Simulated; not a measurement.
# HfO2 (cubic fluorite): levels of theory

The task, for HfO2 (cubic fluorite): compare levels of theory.

Program: an electronic-structure code. Level of theory: DFT PBE, scalar-relativistic, plane waves, PAW, and further levels as typed in the inputs. These are calculated values, not measurements.

### Step 1. The starting structure

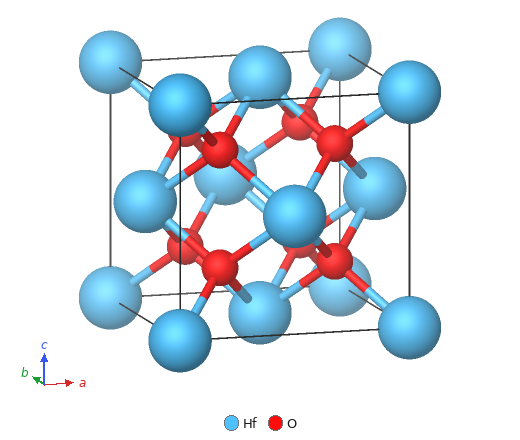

Start, viewed slightly off an axis; hafnium blue, oxygen red. Atoms on the faces are drawn again on the opposite ones. The cell drawn here is the conventional one.

Coordinates:

```xyz
3
Lattice="0.0000 2.5500 2.5500 2.5500 0.0000 2.5500 2.5500 2.5500 0.0000" Properties=species:S:1:pos:R:3 pbc="T T T"
Hf    0.0000    0.0000    0.0000
O     1.2750    1.2750    1.2750
O     3.8250    3.8250    3.8250
```

### Step 2. Single point: HfO2 (cubic fluorite), no spin

input.yaml

```yaml
crystal:
  lattice:
    - [0.0, 2.55, 2.55]
    - [2.55, 0.0, 2.55]
    - [2.55, 2.55, 0.0]
  atoms:
    - { symbol: Hf, position: [0.0, 0.0, 0.0] }
    - { symbol: O, position: [0.25, 0.25, 0.25] }
    - { symbol: O, position: [0.75, 0.75, 0.75] }
scf:
  occupations: { method: fixed }
output:
  stress: true
  write_density: true
  write_potential: true
  elf: true
  volumetric_format: npy
hamiltonian:
  xc: pbe
basis:
  ecutwfc: 560
kpoints:
  mp_grid: { grid: [6, 6, 6] }
```

Command:

```console
dft run input.yaml --threads 4 --pin off --max-ram 8192MiB --backend cpu --events-out ev --progress --plain --runs-dir out
```

Log (excerpt; [...] marks lines left out):

```text
Warning: RAYON_NUM_THREADS=4 ignored (pool sized by the plan → 4); use --threads N
[...]
Pseudopotentials: kind: paw
Pseudopotential: Hf, paw, valence charge 26, recommended cutoff 420 eV (normal), Hf.paw
Pseudopotential: O, paw, valence charge 6, recommended cutoff 420 eV (normal), O.paw
Functional definition: PBE
[...]
Crystal: 3 atoms, lattice volume = 33.163 Å³
Basis set: ecut = 560 eV, 965 PW (Γ)
Bands: 23, of which v1, the nominal top of the filled ones, is band 19 counted from 1 (18 counted from 0)
Symmetry: 48 space group operations
Space group: Fm-3m (ITA 225), of the structure as read, at distance tolerance 3.2e-5 Å
k-points: 16 of 216
[...]
SCF iter   1: F=—  HF=-16861.423190 eV  |F-HF|=—  |Δ(HF+E_count)|=         —  Δρ=2.82e-3  dr2=1.59e-3  ethr=1.77e-3  ⟨swp⟩=4.0  Hψ=1203  notcnv=0  defer=28
[...]
SCF iter   7: F=-16861.424206 eV  HF=-16861.424206 eV  |F-HF|=5.38e-10  |Δ(HF+E_count)|=   4.75e-9  Δρ=2.19e-6  dr2=7.20e-10  ethr=2.63e-10  ⟨swp⟩=10.8  Hψ=2717  notcnv=0
[...]
SCF converged after 7 iterations
Free energy (F): -16861.424206 eV
[...]
E sigma→0 (E₀):  -16861.424206 eV
Fermi energy:    15.699716 eV
[...]
--- Stress (GPa, compression-positive) ---
       -0.404546      -0.000000       0.000000
        0.000000      -0.404546      -0.000000
        0.000000      -0.000000      -0.404546
  P = ⅓ Tr σ = -0.4045 GPa (-4.045 kbar)
--- Band table (eV; the first three rows and the last of 16) ---
  k-point 0: bands = ["-45.4161", "-13.9439", "-13.9439", "-13.9439", "-2.9624", "-0.1873", "4.6744", "4.6744", "4.6744", "4.7373", "4.7373", "4.7373", "4.9366", "10.4171", "10.4171", "10.4171", "15.0909", "15.0909", "15.0909", "19.5444", "19.5444", "21.3472", "25.9177"]
[...]
```

It took 1.5 s on 4 threads of AMD EPYC, shared host; peak memory 0.39 GiB.

Axes a, b and c in the maps are those of this run's conventional cell (a, b, c = 5.100, 5.100, 5.100 Å).

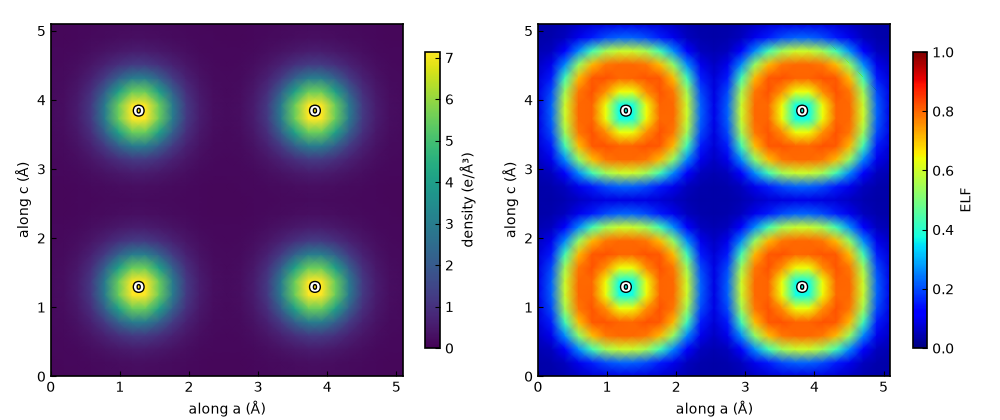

Density (left) and ELF (right) in a lattice plane of the grid's cell (edges 5.10 and 5.10 Å, at 0.250 of the third edge), which holds O. Only atoms in the plane are labelled. Both are smooth fields of the valence electrons: close to the nuclei they are not physical.

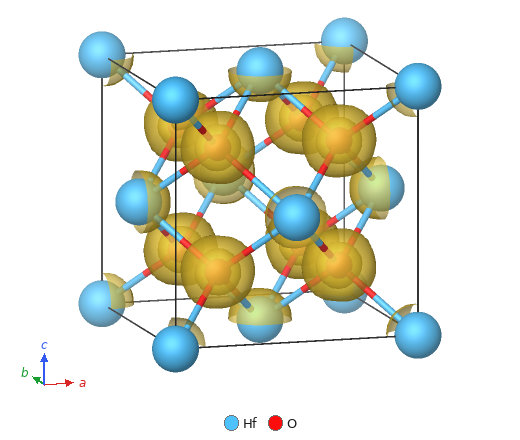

Surface of ELF = 0.78, drawn in one cell.

Outside the cores ELF peaks at 0.84 in the shell around O, 0.6 Å from O.

### Step 3. Single point

input.yaml

```yaml
crystal:
  lattice:
    - [0.0, 2.6, 2.6]
    - [2.6, 0.0, 2.6]
    - [2.6, 2.6, 0.0]
  atoms:
    - { symbol: Hf, position: [0.0, 0.0, 0.0] }
    - { symbol: O, position: [0.25, 0.25, 0.25] }
    - { symbol: O, position: [0.75, 0.75, 0.75] }
scf:
  occupations: { method: fixed }
output:
  stress: true
hamiltonian:
  xc: pbe
basis:
  ecutwfc: 560
kpoints:
  mp_grid: { grid: [6, 6, 6] }
```

Command:

```console
dft run input.yaml --threads 4 --pin off --max-ram 8192MiB --backend cpu --events-out ev --progress --plain --runs-dir out
```

Log (excerpt; [...] marks lines left out):

```text
[... 32 lines left out ...]
SCF 1 converged in 7 iterations: F = -16861.336915 eV  dr2 = 1.22e-8
SCF converged after 7 iterations
Free energy (F): -16861.336915 eV
Harris-Foulkes:  -16861.336915 eV  (|F-HF|=1.22e-8)
Internal energy: -16861.336915 eV  (E = F + TS)
E sigma→0 (E₀):  -16861.336915 eV
Fermi energy:    14.561416 eV
--- Per-component energies (eV) ---
  E_band       = -7.869699
  E_kinetic    = 765.095878
  E_local      = -5952.728566  (includes V_loc(G=0)·N_el)
  E_nonlocal   = -1147.547581
  E_hartree    = 2711.313800
  E_xc         = -446.033554
  E_vxc        = -452.514585  (∫ρ·V_xc dr)
  E_paw        = -7241.557721  (= ΣΔE_a)
  E_vpaw       = 1357.204414  (= ΣTr[D̂ρ^β])
  E_aug_tail   = 0.001236  (compensation charges beyond the density's cutoff)
  E_ewald      = -5549.880407
  E_smearing   = -0.000000  (= −TS)
  E_closure    = 0.000000  (closes the sum)
  Σ components = -16861.336915   (vs F -16861.336915, Δ=0.00e0)
--- Stress (GPa, compression-positive) ---
      -12.997307       0.000000       0.000000
        0.000000     -12.997307       0.000000
       -0.000000       0.000000     -12.997307
  P = ⅓ Tr σ = -12.9973 GPa (-129.973 kbar)
```

Wall time 1.1 s (4 threads of AMD EPYC, shared host); peak memory 0.39 GiB.

### Step 4. Single point

input.yaml, as its differences from that of step 3:

```diff
@@ -2,5 +2,5 @@
   lattice:
-    - [0.0, 2.6, 2.6]
-    - [2.6, 0.0, 2.6]
-    - [2.6, 2.6, 0.0]
+    - [0.0, 2.635, 2.635]
+    - [2.635, 0.0, 2.635]
+    - [2.635, 2.635, 0.0]
   atoms:
```

Command:

```console
dft run input.yaml --threads 4 --pin off --max-ram 8192MiB --backend cpu --events-out ev --progress --plain --runs-dir out
```

Log (excerpt; [...] marks lines left out):

```text
[... 32 lines left out ...]
SCF 1 converged in 7 iterations: F = -16861.187880 eV  dr2 = 2.98e-8
SCF converged after 7 iterations
Free energy (F): -16861.187880 eV
Harris-Foulkes:  -16861.187880 eV  (|F-HF|=2.37e-8)
Internal energy: -16861.187880 eV  (E = F + TS)
E sigma→0 (E₀):  -16861.187880 eV
Fermi energy:    13.813230 eV
--- Per-component energies (eV) ---
  E_band       = -38.852494
  E_kinetic    = 761.817519
  E_local      = -6065.946913  (includes V_loc(G=0)·N_el)
  E_nonlocal   = -1148.003295
  E_hartree    = 2753.010206
  E_xc         = -445.106890
  E_vxc        = -451.262324  (∫ρ·V_xc dr)
  E_paw        = -7240.796905  (= ΣΔE_a)
  E_vpaw       = 1358.533443  (= ΣTr[D̂ρ^β])
  E_aug_tail   = 0.001229  (compensation charges beyond the density's cutoff)
  E_ewald      = -5476.162831
  E_smearing   = -0.000000  (= −TS)
  E_closure    = 0.000000  (closes the sum)
  Σ components = -16861.187880   (vs F -16861.187880, Δ=0.00e0)
--- Stress (GPa, compression-positive) ---
      -19.926831       0.000000       0.000000
        0.000000     -19.926831       0.000000
        0.000000      -0.000000     -19.926831
  P = ⅓ Tr σ = -19.9268 GPa (-199.268 kbar)
```

It took 1.1 s on 4 threads of AMD EPYC, shared host; peak memory 0.39 GiB.

### Step 5. Single point

input.yaml, as its differences from that of step 4:

```diff
@@ -2,5 +2,5 @@
   lattice:
-    - [0.0, 2.635, 2.635]
-    - [2.635, 0.0, 2.635]
-    - [2.635, 2.635, 0.0]
+    - [0.0, 2.67, 2.67]
+    - [2.67, 0.0, 2.67]
+    - [2.67, 2.67, 0.0]
   atoms:
@@ -13,2 +13,6 @@
   stress: true
+  write_density: true
+  write_potential: true
+  elf: true
+  volumetric_format: npy
 hamiltonian:
```

Command:

```console
dft run input.yaml --threads 4 --pin off --max-ram 8192MiB --backend cpu --events-out ev --progress --plain --runs-dir out
```

Log (excerpt; [...] marks lines left out):

```text
[...]
SCF converged after 7 iterations
Free energy (F): -16860.977116 eV
[...]
E sigma→0 (E₀):  -16860.977116 eV
Fermi energy:    13.102122 eV
[...]
--- Stress (GPa, compression-positive) ---
      -25.560299      -0.000000       0.000000
       -0.000000     -25.560299      -0.000000
        0.000000      -0.000000     -25.560299
  P = ⅓ Tr σ = -25.5603 GPa (-255.603 kbar)
--- Band table (eV; the first three rows and the last of 16) ---
  k-point 0: bands = ["-48.6830", "-17.1455", "-17.1455", "-17.1455", "-4.7464", "-2.5529", "1.3576", "1.3576", "1.3576", "1.3992", "1.3992", "1.3992", "1.5447", "8.6133", "8.6133", "8.6133", "12.5594", "12.5594", "12.5594", "16.6026", "16.6026", "17.6965", "21.7312"]
[...]
```

It took 1.5 s on 4 threads of AMD EPYC, shared host; peak memory 0.4 GiB.

The maps below are laid out on this run's own conventional cell (a, b, c = 5.340, 5.340, 5.340 Å).

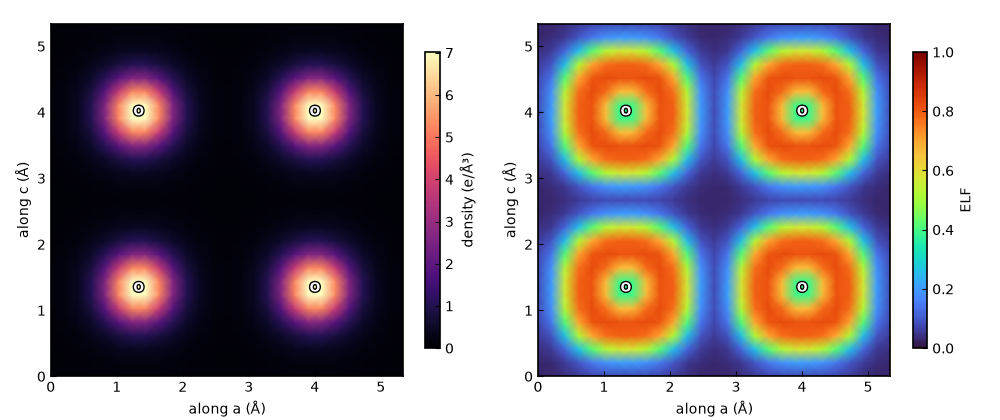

Density (left) and ELF (right) in a lattice plane of the grid's cell (edges 5.34 and 5.34 Å, at 0.250 of the third edge), which holds O. Only atoms in the plane are labelled. Both are smooth fields of the valence electrons: close to the nuclei they are not physical.

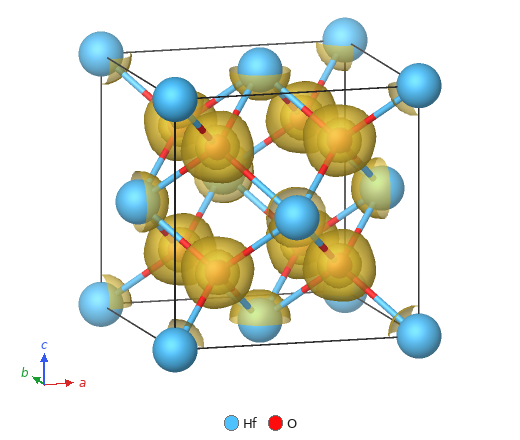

Surface of ELF = 0.78, drawn in one cell.

Outside the cores ELF peaks at 0.84 in the shell around O, 0.7 Å from O.

### Step 6. Single point: LDA

input.yaml

```yaml
crystal:
  lattice:
    - [0.0, 2.635, 2.635]
    - [2.635, 0.0, 2.635]
    - [2.635, 2.635, 0.0]
  atoms:
    - { symbol: Hf, position: [0.0, 0.0, 0.0] }
    - { symbol: O, position: [0.25, 0.25, 0.25] }
    - { symbol: O, position: [0.75, 0.75, 0.75] }
scf:
  occupations: { method: fixed }
output:
  stress: true
hamiltonian:
  xc: lda
basis:
  ecutwfc: 560
kpoints:
  mp_grid: { grid: [6, 6, 6] }
```

Command:

```console
dft run input.yaml --threads 4 --pin off --max-ram 8192MiB --backend cpu --events-out ev --progress --plain --runs-dir out
```

Log (excerpt; [...] marks lines left out):

```text
Warning: RAYON_NUM_THREADS=4 ignored (pool sized by the plan → 4); use --threads N
[...]
[... 3 set-up lines as earlier in the session ...]
Functional definition: SPW92
[...]
Crystal: 3 atoms, lattice volume = 36.591 Å³
Basis set: ecut = 560 eV, 1067 PW (Γ)
Bands: 23, of which v1, the nominal top of the filled ones, is band 19 counted from 1 (18 counted from 0)
[... 1 set-up line as earlier in the session ...]
Space group: Fm-3m (ITA 225), of the structure as read, at distance tolerance 3.3e-5 Å
k-points: 16 of 216
[...]
SCF iter   1: F=—  HF=-16592.426717 eV  |F-HF|=—  |Δ(HF+E_count)|=         —  Δρ=1.86e-2  dr2=1.20e-1  ethr=1.77e-3  ⟨swp⟩=4.0  Hψ=1193  notcnv=0  defer=30
[...]
SCF iter   7: F=-16592.397834 eV  HF=-16592.397834 eV  |F-HF|=2.53e-8  |Δ(HF+E_count)|=   3.82e-7  Δρ=9.56e-6  dr2=3.02e-8  ethr=2.63e-10  ⟨swp⟩=3.1  Hψ=1632  notcnv=0
[...]
SCF converged after 7 iterations
Free energy (F): -16592.397834 eV
[...]
E sigma→0 (E₀):  -16592.397834 eV
Fermi energy:    13.406686 eV
[...]
--- Stress (GPa, compression-positive) ---
      -31.903566      -0.000000       0.000000
       -0.000000     -31.903566       0.000000
        0.000000      -0.000000     -31.903566
  P = ⅓ Tr σ = -31.9036 GPa (-319.036 kbar)
```

Wall time 1.3 s (4 threads of AMD EPYC, shared host); peak memory 0.35 GiB.

### Step 7. Single point: PBEsol

input.yaml, as its differences from that of step 6:

```diff
@@ -14,3 +14,3 @@
 hamiltonian:
-  xc: lda
+  xc: pbesol
 basis:
```

Command:

```console
dft run input.yaml --threads 4 --pin off --max-ram 8192MiB --backend cpu --events-out ev --progress --plain --runs-dir out
```

Log (excerpt; [...] marks lines left out):

```text
Warning: RAYON_NUM_THREADS=4 ignored (pool sized by the plan → 4); use --threads N
[...]
[... 3 set-up lines as earlier in the session ...]
Functional definition: PBEsol
[...]
Crystal: 3 atoms, lattice volume = 36.591 Å³
Basis set: ecut = 560 eV, 1067 PW (Γ)
Bands: 23, of which v1, the nominal top of the filled ones, is band 19 counted from 1 (18 counted from 0)
[... 2 set-up lines as earlier in the session ...]
k-points: 16 of 216
[...]
SCF iter   1: F=—  HF=-16724.689923 eV  |F-HF|=—  |Δ(HF+E_count)|=         —  Δρ=1.63e-2  dr2=8.34e-2  ethr=1.77e-3  ⟨swp⟩=4.0  Hψ=1194  notcnv=0  defer=30
[...]
SCF iter   6: F=-16724.670923 eV  HF=-16724.670923 eV  |F-HF|=1.16e-8  |Δ(HF+E_count)|=   3.80e-6  Δρ=9.90e-6  dr2=2.05e-8  ethr=2.63e-10  ⟨swp⟩=3.2  Hψ=1598  notcnv=0
[...]
SCF converged after 6 iterations
Free energy (F): -16724.670923 eV
[...]
E sigma→0 (E₀):  -16724.670923 eV
Fermi energy:    13.661077 eV
[...]
--- Stress (GPa, compression-positive) ---
      -26.415296       0.000000      -0.000000
       -0.000000     -26.415296      -0.000000
       -0.000000      -0.000000     -26.415296
  P = ⅓ Tr σ = -26.4153 GPa (-264.153 kbar)
```

Run time: 1.3 s. Hardware: 4 threads of AMD EPYC, shared host; peak memory 0.39 GiB.

### Step 8. Single point: r2SCAN

input.yaml, as its differences from that of step 7:

```diff
@@ -13,4 +13,8 @@
   stress: true
+  write_density: true
+  write_potential: true
+  elf: true
+  volumetric_format: npy
 hamiltonian:
-  xc: pbesol
+  xc: r2scan
 basis:
```

Command:

```console
dft run input.yaml --threads 4 --pin off --max-ram 8192MiB --backend cpu --events-out ev --progress --plain --runs-dir out
```

Log (excerpt; [...] marks lines left out):

```text
Warning: RAYON_NUM_THREADS=4 ignored (pool sized by the plan → 4); use --threads N
[...]
[... 1 set-up line as earlier in the session ...]
Pseudopotential: Hf, paw, valence charge 26, recommended cutoff 500 eV (meta_gga), Hf.paw
Pseudopotential: O, paw, valence charge 6, recommended cutoff 500 eV (meta_gga), O.paw
Functional definition: r2SCAN
[...]
Crystal: 3 atoms, lattice volume = 36.591 Å³
Basis set: ecut = 560 eV, 1067 PW (Γ), exchange–correlation on 120×120×120 points (64 copies of the dense FFT grid, shifted against one another)
Bands: 23, of which v1, the nominal top of the filled ones, is band 19 counted from 1 (18 counted from 0)
[... 2 set-up lines as earlier in the session ...]
k-points: 16 of 216
[...]
SCF iter   1: F=—  HF=-16875.772375 eV  |F-HF|=—  |Δ(HF+E_count)|=         —  Δρ=1.19e-2  dr2=5.33e-2  dr2_τ=2.02e-1  ethr=1.77e-3  ⟨swp⟩=4.0  Hψ=1194  notcnv=0  defer=29
[...]
SCF iter   7: F=-16875.816145 eV  HF=-16875.816145 eV  |F-HF|=1.54e-9  |Δ(HF+E_count)|=   1.78e-7  Δρ=6.95e-6  dr2=1.01e-8  dr2_τ=4.22e-9  ethr=2.63e-10  ⟨swp⟩=7.2  Hψ=2747  notcnv=0
[...]
SCF converged after 7 iterations
Free energy (F): -16875.816145 eV
[...]
E sigma→0 (E₀):  -16875.816145 eV
Fermi energy:    13.460632 eV
[...]
--- Stress (GPa, compression-positive) ---
      -25.753700       0.000000       0.000000
        0.000000     -25.753700      -0.000000
       -0.000000      -0.000000     -25.753700
  P = ⅓ Tr σ = -25.7537 GPa (-257.537 kbar)
--- Band table (eV; the first three rows and the last of 16) ---
  k-point 0: bands = ["-49.7831", "-17.5688", "-17.5688", "-17.5688", "-5.6055", "-3.2702", "1.8038", "1.8038", "1.8038", "1.8507", "1.8507", "1.8507", "1.9896", "8.6813", "8.6813", "8.6813", "12.8746", "12.8746", "12.8746", "17.5517", "17.5517", "18.9646", "23.0679"]
[...]
```

Wall time 3.3 s (4 threads of AMD EPYC, shared host); peak memory 0.5 GiB.

The maps below are laid out on this run's own conventional cell (a, b, c = 5.270, 5.270, 5.270 Å).

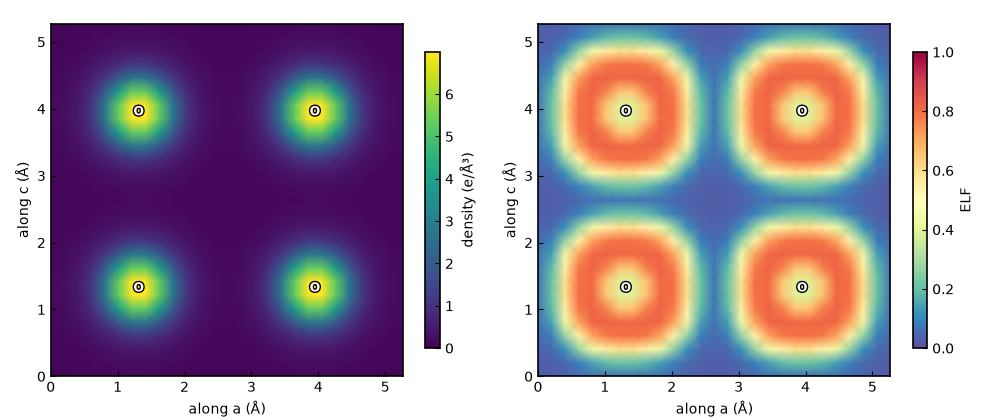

Density (left) and ELF (right) in a lattice plane of the grid's cell (edges 5.27 and 5.27 Å, at 0.250 of the third edge), which holds O. Only atoms in the plane are labelled. Both are smooth fields of the valence electrons: close to the nuclei they are not physical.

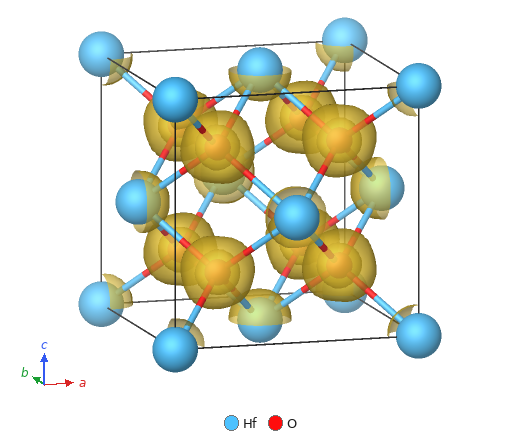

Surface of ELF = 0.78, drawn in one cell.

Outside the cores ELF peaks at 0.84 in the shell around O, 0.7 Å from O.

### Step 9. Single point: HSE06, mesh 4×4×4

input.yaml

```yaml
crystal:
  lattice:
    - [0.0, 2.55, 2.55]
    - [2.55, 0.0, 2.55]
    - [2.55, 2.55, 0.0]
  atoms:
    - { symbol: Hf, position: [0.0, 0.0, 0.0] }
    - { symbol: O, position: [0.25, 0.25, 0.25] }
    - { symbol: O, position: [0.75, 0.75, 0.75] }
scf:
  occupations: { method: fixed }
output:
  stress: true
hamiltonian:
  xc: hse06
basis:
  ecutwfc: 560
kpoints:
  mp_grid: { grid: [4, 4, 4] }
```

Command:

```console
dft run input.yaml --threads 4 --pin off --max-ram 8192MiB --backend cpu --events-out ev --progress --plain --runs-dir out
```

Log (excerpt; [...] marks lines left out):

```text
Warning: output.stress: scf.convergence.dr2_threshold = 1e-7 eV (the SCF's general default) is looser than the 3e-10 eV advised for a printed stress (1e-10 eV for each atom of the cell: 3). What an SCF threshold leaves in a stress goes as its square root, and in the free energy as the [...]
Warning: output.stress: scf.exx.energy_threshold = 1e-6 eV is looser than the 3e-8 eV advised for a stress under a hybrid functional (1e-8 eV for each atom of the cell: 3). Every SCF of the exchange loop can meet its threshold on dr2 while the loop round them stops early: no threshold on [...]
Warning: RAYON_NUM_THREADS=4 ignored (pool sized by the plan → 4); use --threads N
[...]
[... 3 set-up lines as earlier in the session ...]
Functional definition: HSE06
[...]
davidson cushion auto → on  (no smearing: the cushion is to keep the highest requested band from converging to the state above it; pin scf.eigensolver.cushion to override)
Crystal: 3 atoms, lattice volume = 33.163 Å³
Basis set: ecut = 560 eV, 965 PW (Γ)
[...]
hybrid outer 3: dexx = +2.163e-9 eV, tail = 1.52e-9 eV, Δε = 1.09e-4 eV (about 1.82e-5 eV left of the loop's levels)
hybrid SCF converged: 3 outer / 15 inner (+2 warm-up), last move |dexx| = 2.16e-9 eV, tail = 1.52e-9 eV
Stability not checked: this state was not tested for a lower state beside it, because the functional holds exact exchange (a hybrid, or Hartree-Fock), whose exchange loop this test does not read (fock_operator; see scf.lower_state_search)
Free energy (F): -16861.621659 eV
Frozen-core exchange: fock
[...]
E sigma→0 (E₀):  -16861.621659 eV
Fermi energy:    14.665354 eV
[...]
--- Stress (GPa, compression-positive) ---
       -6.702341      -0.000000       0.000000
       -0.000000      -6.702341      -0.000000
       -0.000000      -0.000000      -6.702341
  P = ⅓ Tr σ = -6.7023 GPa (-67.023 kbar)
--- Band table (eV; the first three rows and the last of 8) ---
  k-point 0: bands = ["-49.1512", "-16.2581", "-16.2581", "-16.2581", "-5.6914", "-2.8243", "0.9344", "0.9344", "0.9344", "0.9899", "0.9899", "0.9899", "1.2300", "8.9816", "8.9816", "8.9816", "13.9992", "13.9992", "13.9992", "20.1737"]
[...]
  guard bands above this table: 3 of the run's 23 bands. The solve was not asked for them (output.publish_guard_bands: true or output.eigenvalues: true publishes all)
```

Wall time 17 s (4 threads of AMD EPYC, shared host); peak memory 0.77 GiB.

[end of part 1 of 2]
